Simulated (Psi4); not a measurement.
Single-point calculation, with input and output: BH$_{2}$O

- system: BH$_{2}$O, multiplicity 2
- method: M06-2X/def2-SVP, UKS (Psi4 1.11)

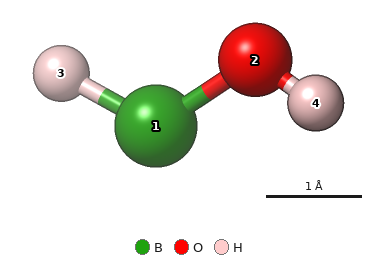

Figure 1. The structure as given in the input (ball-and-stick view, seen at a tilt; atoms are numbered from 1 in the order of the input). Bond lengths as drawn: B–H 1.20 Å, B–O 1.33 Å and H–O 0.82 Å.

### Input (bh2o.inp)
```
memory 1.6 GB

molecule {
  0 2
  B      0.126862    -0.430194     0.380545
  O      0.252662     0.599806    -0.456355
  H     -0.931238    -0.977094     0.532545
  H      1.006100     0.913200    -0.500300
  symmetry c1
}

set {
  basis     def2-SVP
  reference uks
}

set reference uhf
set stability_analysis follow
set max_attempts 5
energy('scf')
set reference uks
set stability_analysis none
set guess read
set guess_mix false

E, wfn = energy('m06-2x', return_wfn=True)
print_variables()
```

Run as:
```bash
psi4 -n 1 bh2o.inp bh2o.out
```

### Output
```
Psi4 1.11 release

   => Loading Basis Set <=

    Name: DEF2-SVP
    Role: ORBITAL
    Keyword: BASIS

         ---------------------------------------------------------
                                   SCF
                              UHF Reference
                        1 Threads,   1525 MiB Core
         ---------------------------------------------------------

  ==> Geometry <==

    Molecular point group: c1
    Full point group: C1

    Geometry (in Angstrom), charge = 0, multiplicity = 2:

       Center              X                  Y                   Z               Mass
    ------------   -----------------  -----------------  -----------------  -----------------
         B           -0.063125667188    -0.595367540350     0.486587026727    11.009305360000
         O            0.062674332812     0.434632459650    -0.350312973273    15.994914619570
         H           -1.121225667188    -1.142267540350     0.638587026727     1.007825032230
         H            0.816112332812     0.748026459650    -0.394257973273     1.007825032230

  Running in c1 symmetry.

  Rotational constants: A =     13.18146  B =      1.14631  C =      1.05460 [cm^-1]
  Rotational constants: A = 395170.17422  B =  34365.43660  C =  31615.99471 [MHz]
  Nuclear repulsion =   26.808732749541264

  Charge       = 0
  Multiplicity = 2
  Electrons    = 15
  Nalpha       = 8
  Nbeta        = 7

  ==> Algorithm <==

  SCF Algorithm Type is DF.
  DIIS enabled.
  MOM disabled.
  Fractional occupation disabled.
  Guess Type is SAD.
  Energy threshold   = 1.00e-06
  Density threshold  = 1.00e-06
  Integral threshold = 1.00e-12

  ==> Primary Basis <==

  Basis Set: DEF2-SVP
    Blend: DEF2-SVP
    Number of shells: 18
    Number of basis functions: 38
    Number of Cartesian functions: 40
    Spherical Harmonics?: true
    Max angular momentum: 2

   => Loading Basis Set <=

    Name: (DEF2-SVP AUX)
    Role: JKFIT
    Keyword: DF_BASIS_SCF

  ==> Integral Setup <==

  DFHelper Memory: AOs need 0.003 GiB; user supplied 1.118 GiB.
  SCF_SUBTYPE=INCORE selected. In-core MEM_DF algorithm will be used.
  Using in-core AOs.

  ==> MemDFJK: Density-Fitted J/K Matrices <==

    J tasked:                   Yes
    K tasked:                   Yes
    wK tasked:                   No
    Memory [MiB]:              1144
    Algorithm:                 Core
    Schwarz Cutoff:           1E-12
    Mask sparsity (%):       0.0000
    Fitting Condition:        1E-10

   => Auxiliary Basis Set <=

  Basis Set: (DEF2-SVP AUX)
    Blend: DEF2-UNIVERSAL-JKFIT
    Number of shells: 62
    Number of basis functions: 188
    Number of Cartesian functions: 222
    Spherical Harmonics?: true
    Max angular momentum: 4

  Minimum eigenvalue in the overlap matrix is 2.3276057308E-02.
  Reciprocal condition number of the overlap matrix is 5.4623333610E-03.
    Using symmetric orthogonalization.

  ==> Pre-Iterations <==

  SCF Guess: Superposition of Atomic Densities via on-the-fly atomic UHF (no occupation information).

   -------------------------
    Irrep   Nso     Nmo
   -------------------------
     A         38      38
   -------------------------
    Total      38      38
   -------------------------

  ==> Iterations <==

                           Total Energy        Delta E     RMS |[F,P]|

   @DF-UHF iter SAD:   -99.90111967833026   -9.99011e+01   0.00000e+00
   @DF-UHF iter   1:  -100.52604490365785   -6.24925e-01   1.00261e-02 DIIS/ADIIS
   @DF-UHF iter   2:  -100.56732031829966   -4.12754e-02   5.79752e-03 DIIS/ADIIS
   @DF-UHF iter   3:  -100.58468127775825   -1.73610e-02   8.08717e-04 DIIS/ADIIS
   @DF-UHF iter   4:  -100.58537011330696   -6.88836e-04   1.54527e-04 DIIS/ADIIS
   @DF-UHF iter   5:  -100.58542446673096   -5.43534e-05   7.02407e-05 DIIS
   @DF-UHF iter   6:  -100.58544098658544   -1.65199e-05   2.90542e-05 DIIS
   @DF-UHF iter   7:  -100.58544389657689   -2.90999e-06   1.07735e-05 DIIS
   @DF-UHF iter   8:  -100.58544425635658   -3.59780e-07   4.01534e-06 DIIS
   @DF-UHF iter   9:  -100.58544430863958   -5.22830e-08   1.26673e-06 DIIS
   @DF-UHF iter  10:  -100.58544431382353   -5.18395e-09   3.08774e-07 DIIS
  Energy and wave function converged.

    Wavefunction stable under totally symmetric rotations.
    Lowest totally symmetric eigenvalue: 0.105949
    Lowest UHF->UHF stability eigenvalues:
       A 0.105949

    Stability analysis over.

  ==> Post-Iterations <==

   @Spin Contamination Metric:   2.947489870E-03
   @S^2 Expected:                7.500000000E-01
   @S^2 Observed:                7.529474899E-01
   @S   Expected:                5.000000000E-01
   @S   Observed:                5.000000000E-01

    Orbital Energies [Eh]
    ---------------------

    Alpha Occupied:

       1A    -20.578701     2A     -7.656110     3A     -1.418701
       4A     -0.829924     5A     -0.648446     6A     -0.584890
       7A     -0.562654     8A     -0.338253

    Alpha Virtual:

       9A      0.112096    10A      0.196642    11A      0.287811
      12A      0.305299    13A      0.344410    14A      0.420156
      15A      0.488926    16A      0.752544    17A      0.821082
      18A      1.003819    19A      1.166622    20A      1.170628
      21A      1.215466    22A      1.243151    23A      1.333809
      24A      1.379552    25A      1.496323    26A      1.623103
      27A      1.783542    28A      1.796975    29A      2.038743
      30A      2.049066    31A      2.256940    32A      2.804691
      33A      2.948528    34A      3.241640    35A      3.487194
      36A      3.524547    37A      3.768202    38A      4.295308

    Beta Occupied:

       1A    -20.577265     2A     -7.636769     3A     -1.411661
       4A     -0.820422     5A     -0.610497     6A     -0.567516
       7A     -0.546062

    Beta Virtual:

       8A      0.105471     9A      0.143850    10A      0.209064
      11A      0.294005    12A      0.336788    13A      0.366143
      14A      0.510360    15A      0.516811    16A      0.775930
      17A      0.851912    18A      1.028820    19A      1.207757
      20A      1.209562    21A      1.227452    22A      1.250181
      23A      1.358367    24A      1.388704    25A      1.517298
      26A      1.644130    27A      1.788528    28A      1.809617
      29A      2.057958    30A      2.062538    31A      2.279272
      32A      2.815166    33A      2.952410    34A      3.246533
      35A      3.486261    36A      3.533139    37A      3.774102
      38A      4.298547

    Final Occupation by Irrep:
              A
    DOCC [     7 ]
    SOCC [     1 ]
    NA   [     8 ]
    NB   [     7 ]

  @DF-UHF Final Energy:  -100.58544431382353

   => Energetics <=

    Nuclear Repulsion Energy =             26.8087327495412637
    One-Electron Energy =                -190.0004917635231152
    Two-Electron Energy =                  62.6063147001583218
    Total Energy =                       -100.5854443138235297

  UHF NO Occupations:
  HONO-2 :    6  A 1.9994029
  HONO-1 :    7  A 1.9992725
  HONO-0 :    8  A 1.0000000
  LUNO+0 :    9  A 0.0007275
  LUNO+1 :   10  A 0.0005971
  LUNO+2 :   11  A 0.0000931
  LUNO+3 :   12  A 0.0000513

Computation Completed

Properties will be evaluated at   0.000000,   0.000000,   0.000000 [a0]

Properties computed using the SCF density matrix

 Multipole Moments:

 ------------------------------------------------------------------------------------
     Multipole            Electronic (a.u.)      Nuclear  (a.u.)        Total (a.u.)
 ------------------------------------------------------------------------------------

 L = 1.  Multiply by 2.5417464519 to convert [e a0] to [Debye]
 Dipole X            :          0.6692477           -0.2255332            0.4437146
 Dipole Y            :          0.0014646            0.2002749            0.2017395
 Dipole Z            :          0.1962173           -0.2366685           -0.0404512
 Magnitude           :                                                    0.4890989

 ------------------------------------------------------------------------------------

	total time  =          1 seconds =       0.02 minutes

   => Loading Basis Set <=

    Name: DEF2-SVP
    Role: ORBITAL
    Keyword: BASIS

         ---------------------------------------------------------
                                   SCF
                              UKS Reference
                        1 Threads,   1525 MiB Core
         ---------------------------------------------------------

  ==> Geometry <==

    Molecular point group: c1
    Full point group: C1

    Geometry (in Angstrom), charge = 0, multiplicity = 2:

       Center              X                  Y                   Z               Mass
    ------------   -----------------  -----------------  -----------------  -----------------
         B           -0.063125667188    -0.595367540350     0.486587026727    11.009305360000
         O            0.062674332812     0.434632459650    -0.350312973273    15.994914619570
         H           -1.121225667188    -1.142267540350     0.638587026727     1.007825032230
         H            0.816112332812     0.748026459650    -0.394257973273     1.007825032230

  Running in c1 symmetry.

  Rotational constants: A =     13.18146  B =      1.14631  C =      1.05460 [cm^-1]
  Rotational constants: A = 395170.17422  B =  34365.43660  C =  31615.99471 [MHz]
  Nuclear repulsion =   26.808732749541264

  Charge       = 0
  Multiplicity = 2
  Electrons    = 15
  Nalpha       = 8
  Nbeta        = 7

  ==> Algorithm <==

  SCF Algorithm Type is DF.
  DIIS enabled.
  MOM disabled.
  Fractional occupation disabled.
  Guess Type is READ.
  Energy threshold   = 1.00e-06
  Density threshold  = 1.00e-06
  Integral threshold = 1.00e-12

  ==> Primary Basis <==

  Basis Set: DEF2-SVP
    Blend: DEF2-SVP
    Number of shells: 18
    Number of basis functions: 38
    Number of Cartesian functions: 40
    Spherical Harmonics?: true
    Max angular momentum: 2

  ==> DFT Potential <==

   => LibXC <=

    Version 7.1.2

   => Composite Functional: M06-2X <=

    Deriv               =              1
    GGA                 =           TRUE
    Meta                =           TRUE

    Exchange Hybrid     =           TRUE
    MP2 Hybrid          =          FALSE

   => Exchange Functionals <=

    1.0000   XC_HYB_MGGA_X_M06_2X

   => Exact (HF) Exchange <=

    0.5400               HF

   => Correlation Functionals <=

    1.0000   XC_MGGA_C_M06_2X

   => LibXC Density Thresholds  <==

    XC_MGGA_C_M06_2X:  1.00E-12
    XC_HYB_MGGA_X_M06_2X:  1.00E-15

   => Molecular Quadrature <=

    Radial Scheme          =       TREUTLER
    Pruning Scheme         =           NONE
    Nuclear Scheme         =       TREUTLER

    Blocking Scheme        =         OCTREE
    BS radius alpha        =              1
    Pruning alpha          =              1
    Radial Points          =             75
    Spherical Points       =            302
    Total Points           =          87521
    Total Blocks           =            710
    Max Points             =            255
    Max Functions          =             38
    Weights Tolerance      =       1.00E-15

   => Loading Basis Set <=

    Name: (DEF2-SVP AUX)
    Role: JKFIT
    Keyword: DF_BASIS_SCF

   => Loading Basis Set <=

    Name: DEF2-SVP
    Role: ORBITAL
    Keyword: BASIS

  Reading orbitals from file scr/bh2o.default.2255579.180.npy, no projection.

  ==> Integral Setup <==

  DFHelper Memory: AOs need 0.003 GiB; user supplied 0.888 GiB.
  SCF_SUBTYPE=INCORE selected. In-core MEM_DF algorithm will be used.
  Using in-core AOs.

  ==> MemDFJK: Density-Fitted J/K Matrices <==

    J tasked:                   Yes
    K tasked:                   Yes
    wK tasked:                   No
    Memory [MiB]:               909
    Algorithm:                 Core
    Schwarz Cutoff:           1E-12
    Mask sparsity (%):       0.0000
    Fitting Condition:        1E-10

   => Auxiliary Basis Set <=

  Basis Set: (DEF2-SVP AUX)
    Blend: DEF2-UNIVERSAL-JKFIT
    Number of shells: 62
    Number of basis functions: 188
    Number of Cartesian functions: 222
    Spherical Harmonics?: true
    Max angular momentum: 4

  Cached 100.0% of DFT collocation blocks in 0.229 [GiB].

  Minimum eigenvalue in the overlap matrix is 2.3276057308E-02.
  Reciprocal condition number of the overlap matrix is 5.4623333610E-03.
    Using symmetric orthogonalization.

  ==> Pre-Iterations <==

  SCF Guess: Orbitals guess was supplied from a previous computation.

   -------------------------------------------------------
    Irrep   Nso     Nmo     Nalpha   Nbeta   Ndocc  Nsocc
   -------------------------------------------------------
     A         38      38       8       7       7       1
   -------------------------------------------------------
    Total      38      38       8       7       7       1
   -------------------------------------------------------

  ==> Iterations <==

                           Total Energy        Delta E     RMS |[F,P]|

   @DF-UKS iter   0:  -101.07904932607096   -1.01079e+02   2.50424e-03
   @DF-UKS iter   1:  -101.08429397717570   -5.24465e-03   7.98094e-04 DIIS/ADIIS
   @DF-UKS iter   2:  -101.08450021769713   -2.06241e-04   6.89020e-04 DIIS/ADIIS
   @DF-UKS iter   3:  -101.08477440951548   -2.74192e-04   1.52915e-04 DIIS/ADIIS
   @DF-UKS iter   4:  -101.08478712458304   -1.27151e-05   2.90731e-05 DIIS
   @DF-UKS iter   5:  -101.08478819673324   -1.07215e-06   6.77682e-06 DIIS
   @DF-UKS iter   6:  -101.08478830527402   -1.08541e-07   1.95200e-06 DIIS
   @DF-UKS iter   7:  -101.08478831832484   -1.30508e-08   6.99730e-07 DIIS
  Energy and wave function converged.

  ==> Post-Iterations <==

   Electrons on quadrature grid:
      Nalpha   =    7.9999999060 ; deviation = -9.402e-08
      Nbeta    =    6.9999999458 ; deviation = -5.415e-08
      Ntotal   =   14.9999998518 ; deviation = -1.482e-07

   @Spin Contamination Metric:   3.032505036E-03
   @S^2 Expected:                7.500000000E-01
   @S^2 Observed:                7.530325050E-01
   @S   Expected:                5.000000000E-01
   @S   Observed:                5.000000000E-01

    Orbital Energies [Eh]
    ---------------------

    Alpha Occupied:

       1A    -19.662747     2A     -7.099743     3A     -1.197626
       4A     -0.704823     5A     -0.527156     6A     -0.479573
       7A     -0.469933     8A     -0.243340

    Alpha Virtual:

       9A      0.019857    10A      0.117435    11A      0.210839
      12A      0.231502    13A      0.267768    14A      0.328800
      15A      0.351381    16A      0.574396    17A      0.667747
      18A      0.822010    19A      0.977737    20A      0.990571
      21A      1.025855    22A      1.028344    23A      1.136582
      24A      1.186742    25A      1.294374    26A      1.413698
      27A      1.564292    28A      1.565306    29A      1.796237
      30A      1.814286    31A      1.998406    32A      2.484903
      33A      2.645330    34A      2.928397    35A      3.162731
      36A      3.195710    37A      3.418161    38A      3.910723

    Beta Occupied:

       1A    -19.661746     2A     -7.091612     3A     -1.192819
       4A     -0.698664     5A     -0.503589     6A     -0.469152
       7A     -0.455246

    Beta Virtual:

       8A     -0.028574     9A      0.033389    10A      0.104541
      11A      0.197184    12A      0.210380    13A      0.248447
      14A      0.305065    15A      0.340105    16A      0.588935
      17A      0.680879    18A      0.831088    19A      0.999007
      20A      1.014110    21A      1.028850    22A      1.047742
      23A      1.155015    24A      1.185359    25A      1.310267
      26A      1.437834    27A      1.567514    28A      1.580598
      29A      1.805037    30A      1.828786    31A      2.010938
      32A      2.517595    33A      2.652146    34A      2.932088
      35A      3.162707    36A      3.203409    37A      3.422586
      38A      3.911984

    Final Occupation by Irrep:
              A
    DOCC [     7 ]
    SOCC [     1 ]
    NA   [     8 ]
    NB   [     7 ]

  @DF-UKS Final Energy:  -101.08478831832484

   => Energetics <=

    Nuclear Repulsion Energy =             26.8087327495412637
    One-Electron Energy =                -190.0253530758194813
    Two-Electron Energy =                  68.5696889722359231
    DFT Exchange-Correlation Energy =      -6.4378569642825463
    Empirical Dispersion Energy =           0.0000000000000000
    VV10 Nonlocal Energy =                  0.0000000000000000
    Total Energy =                       -101.0847883183248399

  UHF NO Occupations:
  HONO-2 :    6  A 1.9993801
  HONO-1 :    7  A 1.9992443
  HONO-0 :    8  A 1.0000000
  LUNO+0 :    9  A 0.0007557
  LUNO+1 :   10  A 0.0006199
  LUNO+2 :   11  A 0.0000985
  LUNO+3 :   12  A 0.0000400

Computation Completed

Properties will be evaluated at   0.000000,   0.000000,   0.000000 [a0]

Properties computed using the SCF density matrix

 Multipole Moments:

 ------------------------------------------------------------------------------------
     Multipole            Electronic (a.u.)      Nuclear  (a.u.)        Total (a.u.)
 ------------------------------------------------------------------------------------

 L = 1.  Multiply by 2.5417464519 to convert [e a0] to [Debye]
 Dipole X            :          0.6275095           -0.2255332            0.4019764
 Dipole Y            :          0.0930092            0.2002749            0.2932841
 Dipole Z            :          0.1062357           -0.2366685           -0.1304328
 Magnitude           :                                                    0.5144057

 ------------------------------------------------------------------------------------

	total time  =          4 seconds =       0.07 minutes

  Variable Map:
  ----------------------------------------------------------------------------
  "CURRENT ENERGY"              =>    -101.084788318325
  "CURRENT REFERENCE ENERGY"    =>    -101.084788318325
  "DD SOLVATION ENERGY"         =>       0.000000000000
  "DFT FUNCTIONAL TOTAL ENERGY" =>    -101.084788318325
  "DFT TOTAL ENERGY"            =>    -101.084788318325
  "DFT VV10 ENERGY"             =>       0.000000000000
  "DFT XC ENERGY"               =>      -6.437856964283
  "GRID ELECTRONS ALPHA"        =>       7.999999905979
  "GRID ELECTRONS BETA"         =>       6.999999945847
  "GRID ELECTRONS TOTAL"        =>      14.999999851826
  "NUCLEAR REPULSION ENERGY"    =>      26.808732749541
  "ONE-ELECTRON ENERGY"         =>    -190.025353075819
  "PCM POLARIZATION ENERGY"     =>       0.000000000000
  "PE ENERGY"                   =>       0.000000000000
  "SCF ITERATION ENERGY"        =>    -101.084788318325
  "SCF ITERATIONS"              =>       7.000000000000
  "SCF TOTAL ENERGY"            =>    -101.084788318325
  "TWO-ELECTRON ENERGY"         =>      68.569688972236
  "XC GRID RADIAL POINTS"       =>      75.000000000000
  "XC GRID SPHERICAL POINTS"    =>     302.000000000000
  "XC GRID TOTAL POINTS"        =>   87521.000000000000

  Array Variable Map:
  ----------------------------------------------------------------------------
  "CURRENT DIPOLE"              =>       0.401976355315 ... -0.130432796217 1 by 3
  "SCF DIPOLE"                  =>       0.401976355315 ... -0.130432796217 1 by 3
  "SCF TOTAL ENERGIES"          =>    -101.079049326071 ... -101.084788318325 1 by 8

    Psi4 run time: 0:00:04.67
```

### Summary

- outcome: converged
- total energy: −101.084788 hartree
- basis functions: 38
- ⟨S²⟩: 0.753
- dipole moment: 1.31 D
- hardware: 1 thread of Intel Xeon @ 2.50GHz (Skylake/Cascade Lake), 160 GiB of memory available, shared host
- wall time: 6.3 s
- peak memory: 0.44 GiB
